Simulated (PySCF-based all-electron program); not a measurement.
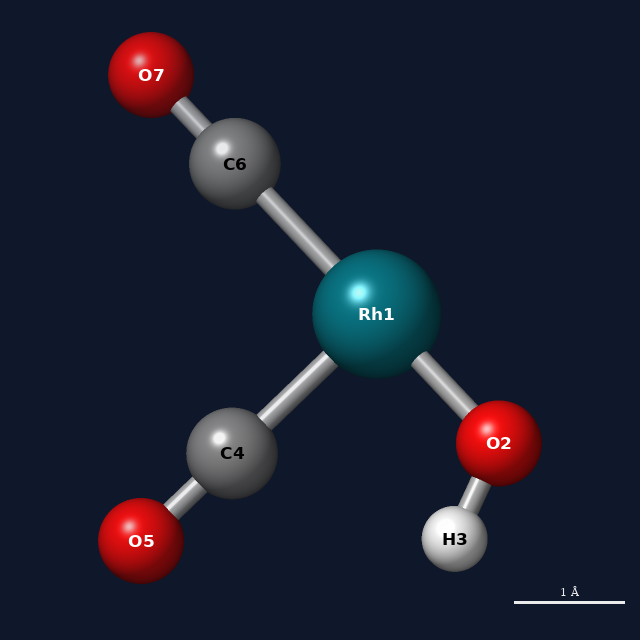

(Drawn from a calculation with PySCF-based all-electron program.)

Orthographic view with a scale bar. Charge 0, singlet. Geometry: a fixed input geometry, not necessarily a minimum.

Write Cartesian coordinates in Å in the frame of the picture: x to the right, y up, z towards the viewer, origin at the mean of the atomic positions.

```xyz
7
C2HO3Rh
Rh   0.71   0.43   0.08
O    1.82  -0.75   0.51
H    1.42  -1.62   0.57
C   -0.60  -0.84   0.02
O   -1.43  -1.63  -0.02
C   -0.58   1.80  -0.43
O   -1.34   2.61  -0.73
```
